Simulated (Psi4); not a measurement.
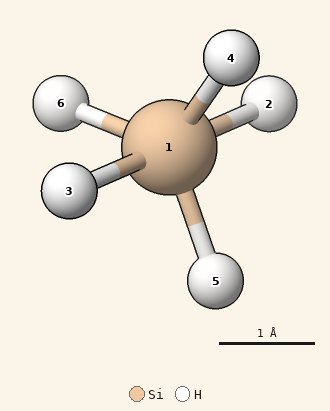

The structure (ball-and-stick view, seen at a tilt; atoms are numbered from 1 in the order of the input).

## Run report: SiH5 (charge −1), single-point calculation (part 1 of 2)

- system: SiH5, charge −1
- method: BCCD/6-31G, RHF, DKH3 (Psi4 1.11)

The geometry comes from this level: GFN2-xTB.

## Log
```
Relativistic analytic gradients are not implemented yet, re-routing to finite differences.

   => Loading Basis Set <=

    Name: 6-31G
    Role: ORBITAL
    Keyword: BASIS

         ---------------------------------------------------------
                                   SCF
                              RHF Reference
                        1 Threads,   1525 MiB Core
         ---------------------------------------------------------

  ==> Geometry <==

    Molecular point group: c1
    Full point group: C1

    Geometry (in Angstrom), charge = -1, multiplicity = 1:

       Center              X                  Y                   Z               Mass
    ------------   -----------------  -----------------  -----------------  -----------------
         SI          -0.000044261692     0.000042124920     0.000269233186    27.976926534650
         H           -0.019694261692    -0.007977875080     1.638709233186     1.007825032230
         H            0.021985738308     0.007672124920    -1.643640766814     1.007825032230
         H            1.490825738308     0.011662124920     0.017999233186     1.007825032230
         H           -0.757354261692     1.284912124920    -0.003820766814     1.007825032230
         H           -0.734534261692    -1.297437875080    -0.016720766814     1.007825032230

  Running in c1 symmetry.

  Rotational constants: A =      2.50746  B =      1.91806  C =      1.91689 [cm^-1]
  Rotational constants: A =  75171.82605  B =  57501.97236  C =  57467.01053 [MHz]
  Nuclear repulsion =   26.139781458618401

  Charge       = -1
  Multiplicity = 1
  Electrons    = 20
  Nalpha       = 10
  Nbeta        = 10

  ==> Algorithm <==

  SCF Algorithm Type is PK.
  DIIS enabled.
  MOM disabled.
  Fractional occupation disabled.
  Guess Type is SAD.
  Energy threshold   = 1.00e-08
  Density threshold  = 1.00e-08
  Integral threshold = 1.00e-12

  ==> Primary Basis <==

  Basis Set: 6-31G
    Blend: 6-31G
    Number of shells: 17
    Number of basis functions: 23
    Number of Cartesian functions: 23
    Spherical Harmonics?: false
    Max angular momentum: 1

   => Loading Basis Set <=

    Name: (6-31G AUX)
    Role: DECON
    Keyword: BASIS_RELATIVISTIC

  ==> Integral Setup <==

  Using in-core PK algorithm.
   Calculation information:
      Number of atoms:                   6
      Number of AO shells:              17
      Number of primitives:             46
      Number of atomic orbitals:        23
      Number of basis functions:        23

      Integral cutoff                 1.00e-12
      Number of threads:                 1

  Performing in-core PK
  Using 76452 doubles for integral storage.
  We computed 11781 shell quartets total.
  Whereas there are 11781 unique shell quartets.

  ==> DiskJK: Disk-Based J/K Matrices <==

    J tasked:                  Yes
    K tasked:                  Yes
    wK tasked:                  No
    Memory [MiB]:             1144
    Schwarz Cutoff:          1E-12

    Computing 3-order Douglas-Kroll-Hess integrals.
    Adding Douglas-Kroll-Hess corrections to the potential integrals.
  Minimum eigenvalue in the overlap matrix is 1.7639289624E-02.
  Reciprocal condition number of the overlap matrix is 4.4904476915E-03.
    Using symmetric orthogonalization.

  ==> Pre-Iterations <==

  SCF Guess: Superposition of Atomic Densities via on-the-fly atomic UHF (no occupation information).

   -------------------------
    Irrep   Nso     Nmo
   -------------------------
     A         23      23
   -------------------------
    Total      23      23
   -------------------------

  ==> Iterations <==

                        Total Energy        Delta E     RMS |[F,P]|

   @RHF iter SAD:  -291.73587667954610   -2.91736e+02   0.00000e+00
   @RHF iter   1:  -292.17133675303836   -4.35460e-01   6.07257e-03 DIIS/ADIIS
   @RHF iter   2:  -292.19143968172261   -2.01029e-02   1.17206e-03 DIIS/ADIIS
   @RHF iter   3:  -292.19230996405645   -8.70282e-04   3.12586e-04 DIIS/ADIIS
   @RHF iter   4:  -292.19241257390519   -1.02610e-04   4.08577e-05 DIIS
   @RHF iter   5:  -292.19241426707902   -1.69317e-06   2.80277e-06 DIIS
   @RHF iter   6:  -292.19241427373913   -6.66012e-09   3.44494e-07 DIIS
   @RHF iter   7:  -292.19241427386123   -1.22100e-10   3.55010e-08 DIIS
   @RHF iter   8:  -292.19241427386328   -2.04636e-12   1.13247e-08 DIIS
   @RHF iter   9:  -292.19241427386345   -1.70530e-13   9.37656e-10 DIIS
  Energy and wave function converged.

  ==> Post-Iterations <==

    Orbital Energies [Eh]
    ---------------------

    Doubly Occupied:

       1A    -68.755237     2A     -5.957701     3A     -4.041346
       4A     -4.041342     5A     -4.039190     6A     -0.518178
       7A     -0.270330     8A     -0.270233     9A     -0.245926
      10A     -0.061931

    Virtual:

      11A      0.382517    12A      0.382716    13A      0.470382
      14A      0.500127    15A      0.587335    16A      0.596686
      17A      0.596740    18A      0.614930    19A      1.366464
      20A      1.454673    21A      1.454882    22A      1.463775
      23A      1.555147

    Final Occupation by Irrep:
              A
    DOCC [    10 ]
    NA   [    10 ]
    NB   [    10 ]

  @RHF Final Energy:  -292.19241427386345

   => Energetics <=

    Nuclear Repulsion Energy =             26.1397814586184012
    One-Electron Energy =                -460.2615626420459876
    Two-Electron Energy =                 141.9293669095641519
    Total Energy =                       -292.1924142738633918

Computation Completed

Properties will be evaluated at   0.000000,   0.000000,   0.000000 [a0]

Properties computed using the SCF density matrix

 Multipole Moments:

 ------------------------------------------------------------------------------------
     Multipole            Electronic (a.u.)      Nuclear  (a.u.)        Total (a.u.)
 ------------------------------------------------------------------------------------

 L = 1.  Multiply by 2.5417464519 to convert [e a0] to [Debye]
 Dipole X            :         -0.0027410            0.0011509           -0.0015901
 Dipole Y            :          0.0015786           -0.0010953            0.0004833
 Dipole Z            :          0.0210634           -0.0070006            0.0140627
 Magnitude           :                                                    0.0141606

 ------------------------------------------------------------------------------------

	total time  =          0 seconds =       0.00 minutes
   => Loading Basis Set <=

    Name: (6-31G AUX)
    Role: DECON
    Keyword: BASIS_RELATIVISTIC

 MINTS: Wrapper to libmints.

   Calculation information:
      Number of threads:                 1
      Number of atoms:                   6
      Number of AO shells:              17
      Number of SO shells:              17
      Number of primitives:             46
      Number of atomic orbitals:        23
      Number of basis functions:        23

      Number of irreps:                  1
      Integral cutoff                 1.00e-12
      Number of functions per irrep: [  23 ]

 OEINTS: Overlap, kinetic, potential, dipole, and quadrupole integrals
         stored in file 35.

      Computing two-electron integrals...done
      Computed 34794 non-zero two-electron integrals.
        Stored in file 33.

	Wfn Parameters:
	--------------------
	Wavefunction         = BCCD
	Number of irreps     = 1
	Number of MOs        = 23
	Number of active MOs = 18
	AO-Basis             = NONE
	Semicanonical        = false
	Reference            = RHF
	Print Level          = 1

	IRREP	# MOs	# FZDC	# DOCC	# SOCC	# VIRT	# FZVR
	-----	-----	------	------	------	------	------
	 A	   23	    5	    5	    0	    13	    0
	Transforming integrals...
	IWL integrals will be retained.
	(OO|OO)...
	Presorting SO-basis two-electron integrals.
	Sorting File: SO Ints (nn|nn) nbuckets = 1
	Constructing frozen core operators
	Starting first half-transformation.
	Sorting half-transformed integrals.
	First half integral transformation complete.
	Starting second half-transformation.
	Two-electron integral transformation complete.
	(OO|OV)...
	Starting second half-transformation.
	Two-electron integral transformation complete.
	(OO|VV)...
	Starting second half-transformation.
	Two-electron integral transformation complete.
	(OV|OO)...
	Starting first half-transformation.
	Sorting half-transformed integrals.
	First half integral transformation complete.
	Starting second half-transformation.
	Two-electron integral transformation complete.
	(OV|OV)...
	Starting second half-transformation.
	Two-electron integral transformation complete.
	(OV|VV)...
	Starting second half-transformation.
	Two-electron integral transformation complete.
	(VV|OO)...
	Starting first half-transformation.
	Sorting half-transformed integrals.
	First half integral transformation complete.
	Starting second half-transformation.
	Two-electron integral transformation complete.
	(VV|OV)...
	Starting second half-transformation.
	Two-electron integral transformation complete.
	(VV|VV)...
	Starting second half-transformation.
	Two-electron integral transformation complete.
	Frozen core energy     =   -302.77612143440325

	Size of irrep 0 of <ab|cd> integrals:      0.029 (MW) /      0.228 (MB)
	Total:                                     0.029 (MW) /      0.228 (MB)

	Size of irrep 0 of <ia|bc> integrals:      0.011 (MW) /      0.088 (MB)
	Total:                                     0.011 (MW) /      0.088 (MB)

	Size of irrep 0 of tijab amplitudes:       0.004 (MW) /      0.034 (MB)
	Total:                                     0.004 (MW) /      0.034 (MB)

	Nuclear Rep. energy          =     26.13978145861840
	SCF energy                   =   -292.19241427386345
	One-electron energy          =    -28.37895319122747
	Two-electron energy          =     12.82287889314847
	Reference energy             =   -292.19241427386385

	total time  =          0 seconds =       0.00 minutes
            **************************
            *                        *
            *        CCENERGY        *
            *                        *
            **************************

    Nuclear Rep. energy (wfn)     =   26.139781458618401
    SCF energy          (wfn)     = -292.192414273863449
    Reference energy    (file100) = -292.192414273863847

    Input parameters:
    -----------------
    Wave function   =     BCCD
    Reference wfn   =     RHF
    Brueckner       =     Yes
    Brueckner conv. =     5.0e-05
    Memory (Mbytes) =     1600.0
    Maxiter         =     50
    R_Convergence   =     1.0e-07
    E_Convergence   =     1.0e-06
    Restart         =     Yes
    DIIS            =     Yes
    AO Basis        =     NONE
    ABCD            =     NEW
    Cache Level     =     2
    Cache Type      =     LOW
    Print Level     =     1
    Num. of threads =     1
    # Amps to Print =     10
    Print MP2 Amps? =     No
    Analyze T2 Amps =     No
    Print Pair Ener =     No
    Local CC        =     No
    SCS-MP2         =     False
    SCSN-MP2        =     False
    SCS-CCSD        =     False

MP2 correlation energy -0.0726915003774424
                Solving CC Amplitude Equations
                ------------------------------
  Iter             Energy              RMS        T1Diag      D1Diag    New D1Diag    D2Diag
  ----     ---------------------    ---------   ----------  ----------  ----------   --------
     0        -0.072691500377442    0.000e+00    0.000000    0.000000    0.000000    0.093686
     1        -0.090252458650434    5.259e-02    0.004421    0.006995    0.006995    0.120261
     2        -0.098114323882345    1.993e-02    0.008056    0.013083    0.013083    0.135714
     3        -0.098295243045123    3.661e-03    0.009066    0.015033    0.015033    0.137760
     4        -0.098320480785119    8.622e-04    0.009261    0.015458    0.015458    0.138140
     5        -0.098320208337765    2.565e-04    0.009306    0.015560    0.015560    0.138191
     6        -0.098318978955673    7.492e-05    0.009310    0.015561    0.015561    0.138195
     7        -0.098320060903792    2.162e-05    0.009311    0.015560    0.015560    0.138198
     8        -0.098319884432389    5.690e-06    0.009312    0.015559    0.015559    0.138198
     9        -0.098319818145380    1.380e-06    0.009312    0.015559    0.015559    0.138197
    10        -0.098319805222716    3.679e-07    0.009312    0.015559    0.015559    0.138197
    11        -0.098319813489238    1.057e-07    0.009312    0.015559    0.015559    0.138197
    12        -0.098319814141484    2.211e-08    0.009312    0.015559    0.015559    0.138197

    Iterations converged.

    Largest TIA Amplitudes:
              2   0         0.0147193623
              1   1         0.0146990927
              3   7        -0.0089448558
              3   3         0.0085492313
              0   2         0.0079533289
              4   8        -0.0079444150
              4   2        -0.0071169167
              0   4        -0.0048243230
              2   9        -0.0039970580
              1  10        -0.0039966278

    Largest TIjAb Amplitudes:
      3   3   7   7        -0.0419942306
      4   4   7   7        -0.0394839245
      4   4   3   7         0.0319711744
      4   4   7   3         0.0319711744
      2   2   5   5        -0.0317272895
      1   1   6   6        -0.0316499286
      4   4   3   3        -0.0315520438
      2   2   0   0        -0.0310635861
      1   1   1   1        -0.0310017825
      0   0   2   2        -0.0288481877

    SCF energy       (wfn)                    = -292.192414273863449
    Reference energy (file100)                = -292.192414273863847

    Opposite-spin MP2 correlation energy      =   -0.067314260823509
    Same-spin MP2 correlation energy          =   -0.005377239553933
    Singles MP2 correlation energy            =   -0.000000000000000
    MP2 correlation energy                    =   -0.072691500377442
      * MP2 total energy                      = -292.265105774241306

    Opposite-spin CCSD correlation energy     =   -0.092270568780714
    Same-spin CCSD correlation energy         =   -0.006049245360770
    Singles CCSD correlation energy           =    0.000000000000000
    CCSD correlation energy                   =   -0.098319814141484
      * CCSD total energy                     = -292.290734088005308

    Rotating orbitals.  Maximum T1 =  0.014719362335
Brueckner convergence check: False

	Wfn Parameters:
	--------------------
	Wavefunction         = BCCD
	Number of irreps     = 1
	Number of MOs        = 23
	Number of active MOs = 18
	AO-Basis             = NONE
	Semicanonical        = false
	Reference            = RHF
	Print Level          = 1

	IRREP	# MOs	# FZDC	# DOCC	# SOCC	# VIRT	# FZVR
	-----	-----	------	------	------	------	------
	 A	   23	    5	    5	    0	    13	    0
	Transforming integrals...
	IWL integrals will be retained.
	(OO|OO)...
	Presorting SO-basis two-electron integrals.
	Sorting File: SO Ints (nn|nn) nbuckets = 1
	Constructing frozen core operators
	Starting first half-transformation.
	Sorting half-transformed integrals.
	First half integral transformation complete.
	Starting second half-transformation.
	Two-electron integral transformation complete.
	(OO|OV)...
	Starting second half-transformation.
	Two-electron integral transformation complete.
	(OO|VV)...
	Starting second half-transformation.
	Two-electron integral transformation complete.
	(OV|OO)...
	Starting first half-transformation.
	Sorting half-transformed integrals.
	First half integral transformation complete.
	Starting second half-transformation.
	Two-electron integral transformation complete.
	(OV|OV)...
	Starting second half-transformation.
	Two-electron integral transformation complete.
	(OV|VV)...
	Starting second half-transformation.
	Two-electron integral transformation complete.
	(VV|OO)...
	Starting first half-transformation.
	Sorting half-transformed integrals.
	First half integral transformation complete.
	Starting second half-transformation.
	Two-electron integral transformation complete.
	(VV|OV)...
	Starting second half-transformation.
	Two-electron integral transformation complete.
	(VV|VV)...
	Starting second half-transformation.
	Two-electron integral transformation complete.
	Frozen core energy     =   -302.77612143440325

	Size of irrep 0 of <ab|cd> integrals:      0.029 (MW) /      0.228 (MB)
	Total:                                     0.029 (MW) /      0.228 (MB)

	Size of irrep 0 of <ia|bc> integrals:      0.011 (MW) /      0.088 (MB)
	Total:                                     0.011 (MW) /      0.088 (MB)

	Size of irrep 0 of tijab amplitudes:       0.004 (MW) /      0.034 (MB)
	Total:                                     0.004 (MW) /      0.034 (MB)

	Nuclear Rep. energy          =     26.13978145861840
	SCF energy                   =   -292.19241427386345
	One-electron energy          =    -28.41989255742373
	Two-electron energy          =     12.86494383637353
	Reference energy             =   -292.19128869683504

	total time  =          1 seconds =       0.02 minutes
            **************************
            *                        *
            *        CCENERGY        *
            *                        *
            **************************

    Nuclear Rep. energy (wfn)     =   26.139781458618401
    SCF energy          (wfn)     = -292.290734088005308
    Reference energy    (file100) = -292.191288696835045
```

The Psi4 run behind this (6 atoms in its input) needed 12 s on one thread of Intel Xeon Platinum 8259CL (Skylake/Cascade Lake). The host was shared with other jobs.
